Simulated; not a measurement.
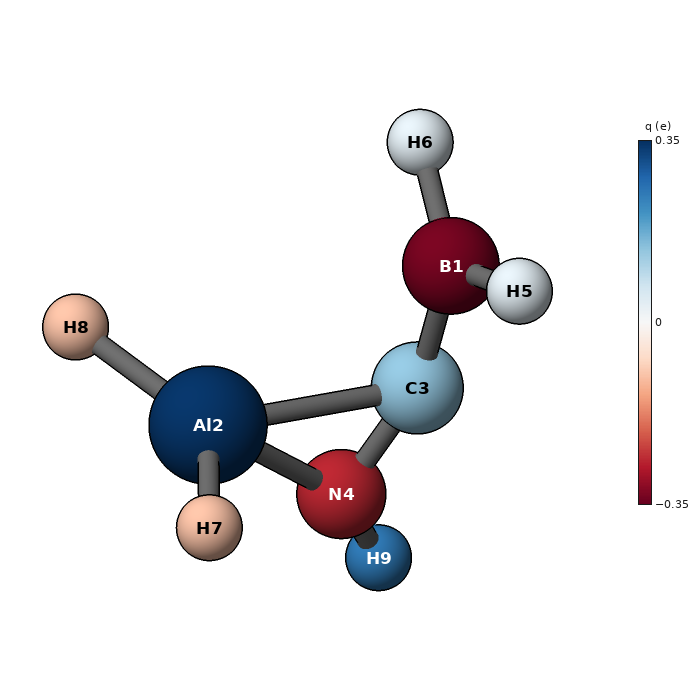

Atoms are coloured by their Mulliken charges. The computed structure is the end point of a PBE0-D4/def2-TZVP optimisation. No frequency run is at hand to confirm it as a minimum. Method: RKS PBE0-D4/def2-TZVP.

Give the Mulliken charges atom by atom.

```tsv
atom	value (e)
B1	−0.33
Al2	0.34
C3	0.14
N4	−0.26
H5	0.04
H6	0.04
H7	−0.10
H8	−0.10
H9	0.25
```

Mulliken values depend strongly on the basis set and can even reverse the polarity of a bond.

Run time: the PBE0-D4/def2-TZVP run behind this (9 atoms in its input) took 35 s (wall time) on 2 threads of Arm Neoverse V2. The host was shared with other jobs. The program was a development build.
